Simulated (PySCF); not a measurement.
**Single-point calculation of HCl**

HCl, multiplicity 3, computed with RPA (BLYP)/def2-SVP, UKS (PySCF 2.14.0).

The geometry is that of the parent species in another charge or spin state. The geometry comes from this level: PBE0-D4/def2-TZVP.

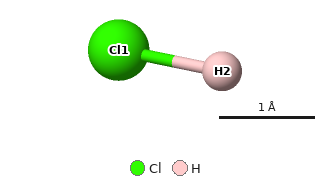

Figure 1. The structure (ball-and-stick view, seen at an oblique angle; atoms are numbered from 1 in the order of the input).

## The input (job.py)
```python
from pyscf import gto, dft
from pyscf.gw.urpa import URPA

mol = gto.Mole()
mol.atom = 'Cl 0.546000 -0.178500 0.280800; H -0.546000 0.178500 -0.280800'
mol.spin = 2
mol.verbose = 3
mol.max_memory = 1860
mol.basis = 'def2-svp'
mol.build()

myscf = dft.UKS(mol, xc='blyp')
myscf.conv_tol = 1e-10
myscf.grids.level = 1
myscf.kernel()
if not myscf.converged:
    myscf = myscf.newton().run(myscf.mo_coeff, myscf.mo_occ)

rpa = URPA(myscf, frozen=5)
rpa.kernel()
e_exx = myscf.to_hf().energy_tot(myscf.make_rdm1())
e_tot = e_exx + rpa.e_corr
print(f'total energy: {e_tot:.8f} hartree')
```

Hardware: 1 thread of Arm Neoverse V1, 24 GiB of memory available, shared host.

Launch command:
```bash
OMP_NUM_THREADS=1 python job.py
```

## What the program printed
```
WARN: HOMO -0.0135822923073956 >= LUMO -0.330711099300277

WARN: HOMO -0.016801873517267 >= LUMO -0.339746200184708

WARN: HOMO -0.0233843959622702 >= LUMO -0.321003093419165

WARN: HOMO -0.0245986481232818 >= LUMO -0.320767358426442

WARN: HOMO -0.0242692024722975 >= LUMO -0.320413080471162

WARN: HOMO -0.0242319122961292 >= LUMO -0.320352298473739

WARN: HOMO -0.0242599319345049 >= LUMO -0.320379167723069

WARN: HOMO -0.0242567674640162 >= LUMO -0.320372879078657

WARN: HOMO -0.0242569953236087 >= LUMO -0.320373301192363

WARN: HOMO -0.0242570032422211 >= LUMO -0.320373273932415

converged SCF energy = -460.36705101143  <S^2> = 2.0016341  2S+1 = 3.0010892
E(URPA) = -459.619823130163  E_corr = -0.232078633468121  E_hf = -459.387744496695
total energy: -459.89974113 hartree
```

## Summary

| quantity | value |
| --- | --- |
| outcome | converged |
| total energy | −459.899741 hartree |
| SCF energy | −460.367051 hartree |
| correlation energy | −0.232079 hartree |
| basis functions | 23 |
| ⟨S²⟩ | 2.002 |
| wall time | 1.1 s |
| peak memory | 0.12 GiB |
